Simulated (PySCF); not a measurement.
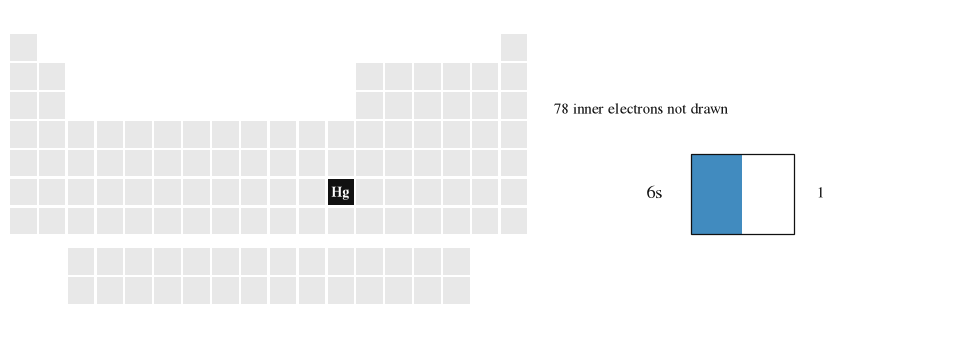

**Figure 1.** Left, the place of mercury in the periodic table; right, the outer shells of the nominal configuration: a box for each of the 2l + 1 orbitals, shaded by the share of the shell that is filled, with the electron count at the right.

# Run report: Hg⁺, atomic calculation

- system: Hg⁺, configuration 1s2 2s2 2p6 3s2 3p6 3d10 4s2 4p6 4d10 4f14 5s2 5p6 5d10 6s1, multiplicity 2.
- method: unrestricted revPBE, ANO-RCC-VTZP, spin-free X2C-1e, Gaussian nucleus (PySCF)

**Input**
```python
from pyscf import gto, scf, dft, mp, cc
import basis_set_exchange as bse
mol = gto.M(atom="Hg 0 0 0", charge=1, spin=1, symmetry="D2h",
            basis=gto.basis.parse(bse.get_basis("ANO-RCC-VTZP", elements=["Hg"], fmt="nwchem")),
            nucmod="G")
mf = dft.UKS(mol, xc="PBE_R,PBE").sfx2c1e()
mf.irrep_nelec = {'Ag': (12, 11), 'B1g': (3, 3), 'B2g': (3, 3), 'B3g': (3, 3), 'Au': (1, 1), 'B1u': (6, 6), 'B2u': (6, 6), 'B3u': (6, 6)}
mf.kernel()
```

The script is an equivalent of what the driver set up; the driver started from orbitals of its own, so the log can be shorter than this script's would be, and it computed the properties (radii, ⟨L²⟩, response) afterwards. It held the occupations shell by shell, which the script's counts by irreducible representation don't always enforce.

**The program's output (extracts)**
```
damping factor = 0
level_shift factor = 0
DIIS = <class 'pyscf.scf.diis.CDIIS'>
diis_start_cycle = 1
diis_space = 10
diis_damp = 0
SCF conv_tol = 1e-09
SCF conv_tol_grad = None
number electrons alpha = 40  beta = 39
XC functionals = PBE_R,PBE
    Y. Zhang and W. Yang.,  Phys. Rev. Lett. 80, 890 (1998)
    J. P. Perdew, K. Burke, and M. Ernzerhof.,  Phys. Rev. Lett. 77, 3865 (1996)
    J. P. Perdew, K. Burke, and M. Ernzerhof.,  Phys. Rev. Lett. 78, 1396 (1997)
cycle= 1 E= -19625.327830925  delta_E= -0.0189  |g|= 0.242  |ddm|= 0.167
cycle= 2 E= -19625.3234697923  delta_E= 0.00436  |g|= 0.282  |ddm|= 0.116
cycle= 3 E= -19625.3334267906  delta_E= -0.00996  |g|= 0.0224  |ddm|= 0.0791
cycle= 4 E= -19625.3335431867  delta_E= -0.000116  |g|= 0.00126  |ddm|= 0.0103
cycle= 5 E= -19625.3335437389  delta_E= -5.52e-07  |g|= 4.16e-05  |ddm|= 0.000792
cycle= 6 E= -19625.3335437392  delta_E= -3.57e-10  |g|= 6.38e-07  |ddm|= 1.85e-05
converged SCF energy = -19625.3335437392  <S^2> = 0.75095993  2S+1 = 2.0009597
```

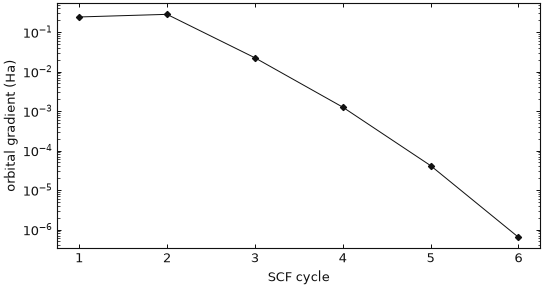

**Figure 2.** Convergence: orbital gradient against the SCF cycle. The residual falls almost steadily, with no more than small rises or pauses. It goes from 0.24 to 6.4×10⁻⁷ in 6 steps.

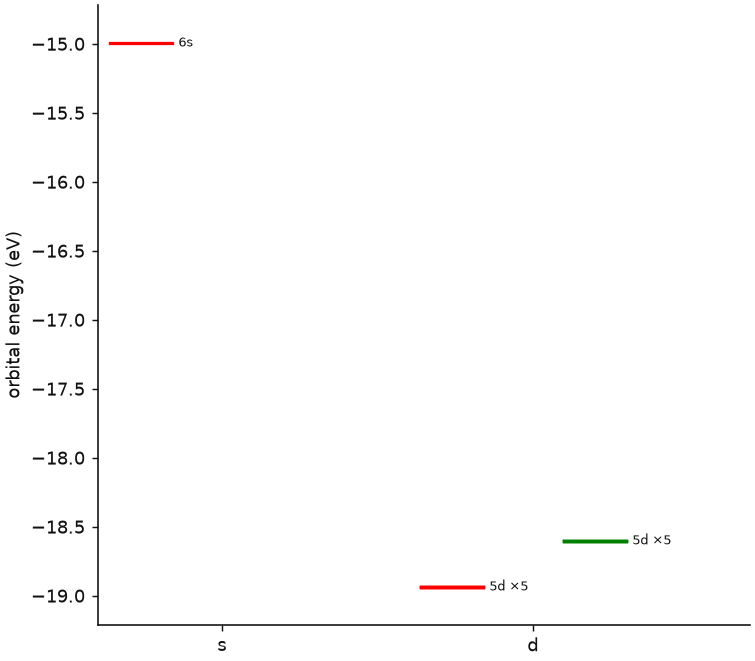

**Figure 3.** Orbital energies of the mean field, from the top down to −18.9 eV, by angular momentum, α spin at the left of each column and β at the right; ×n counts the orbitals under one label. The highest filled orbital is 6s α at −15.0 eV, the lowest empty one s β at −14.1 eV.

**Summary**

- outcome: converged
- total energy: −19625.3335 hartree
- ⟨S²⟩: 0.751
- SCF iterations: 6
- hardware: 1 CPU thread, shared host
- CPU time: 6.1 s (integrals apart)
